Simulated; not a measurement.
# Unstable phonons of PN

PN in the cubic space group Fm3̄m, with a = 4.352 Å. The plot shows phonons computed with PBE by density-functional perturbation theory on 4 × 4 × 4 wavevectors (a plane-wave cutoff of 420 eV and 16 × 16 × 16 k-points), at the computed lattice constants.

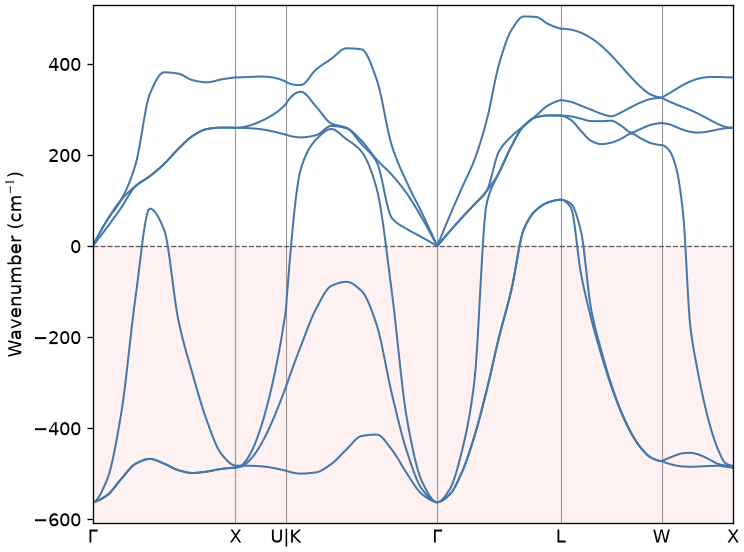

Imaginary frequencies are drawn below zero, as usual. Three branches dip below zero; the softest mode has 563i cm⁻¹, at Γ. A static lattice of this kind isn't a minimum of the energy with PBE: displacing the atoms along the softest mode lowers it. Interpolated over the whole Brillouin zone, roughly 37 % of the modes are imaginary. Whether the structure survives at higher temperature isn't settled by this: that takes anharmonic calculations.

This is a hypothetical crystal: its structure was drawn up for calculations, not measured.

Run time: 2.7 min on 4 threads of Arm Neoverse V2, shared host (DFPT phonons, PBE, PN, 2 atoms, k-mesh 16×16×16, cutoff 420 eV, q-mesh 4×4×4).
